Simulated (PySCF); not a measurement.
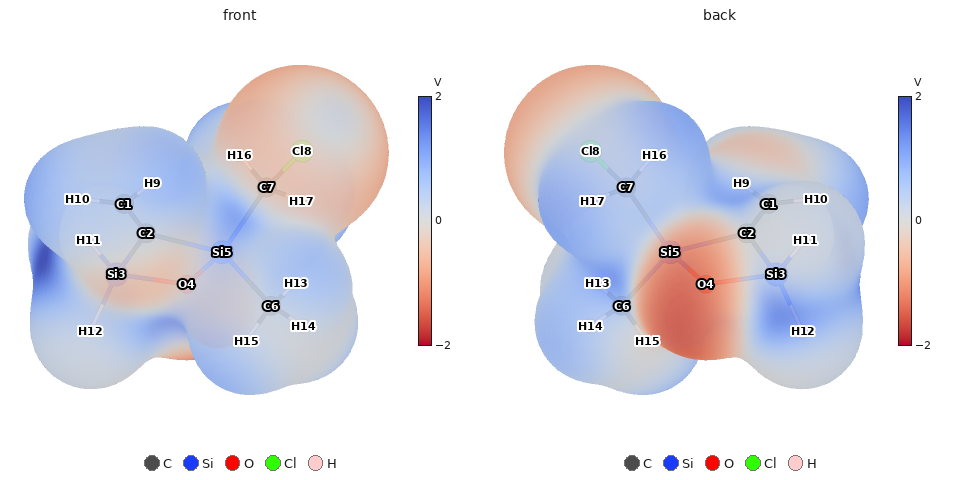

Figure. C4H9ClOSi2. The electrostatic potential painted on the density surface at 0.002 e/bohr³, seen from the front and from behind; the colour scale runs from red (negative) to blue (positive).

Geometry: GFN2-xTB.

These are results of PySCF, PBE0/pcSseg-1, SCF density, gas phase, non-relativistic, not measurements.

| atom | x (Å) | y (Å) | z (Å) |
| --- | --- | --- | --- |
| C | -1.6200 | -1.8174 | -0.4060 |
| C | -1.1969 | -0.5696 | -0.3009 |
| Si | -1.9560 | 1.1742 | -0.3998 |
| O | -0.4320 | 1.7296 | -0.0209 |
| Si | 0.4521 | 0.3109 | 0.0664 |
| C | 1.8658 | 0.2667 | -1.1882 |
| C | 1.1027 | 0.1118 | 1.8494 |
| Cl | 1.9885 | -1.4255 | 1.9766 |
| H | -0.9576 | -2.6631 | -0.2894 |
| H | -2.6542 | -2.0558 | -0.6108 |
| H | -2.8745 | 1.5647 | 0.6583 |
| H | -2.3046 | 1.6369 | -1.7342 |
| H | 2.4542 | -0.6362 | -1.0691 |
| H | 2.5275 | 1.1172 | -1.0521 |
| H | 1.4922 | 0.2947 | -2.2063 |
| H | 0.3055 | 0.0755 | 2.5878 |
| H | 1.8002 | 0.8974 | 2.1294 |

Which sites attract a positive test charge, and which a negative one?

Answer. A positive charge is drawn to the negative regions and a negative charge to the positive ones. The most negative region (about −1.5 V) lies over O4, the most positive (about +1.9 V) over Si3. Cl8 shows a σ-hole: about +0.1 V at the tip opposite its bond, against about −0.4 V on its flanks. O4 is a likely acceptor of a hydrogen bond.

What dipole moment does the calculation give?

Answer. Its dipole moment is 1.39 D.

The PBE0/pcSseg-1 NMR shielding run behind this (17 atoms in its input) needed 55 s (wall time) on one thread of Intel Xeon, with a peak memory of 0.92 GiB. The host was shared with other jobs.
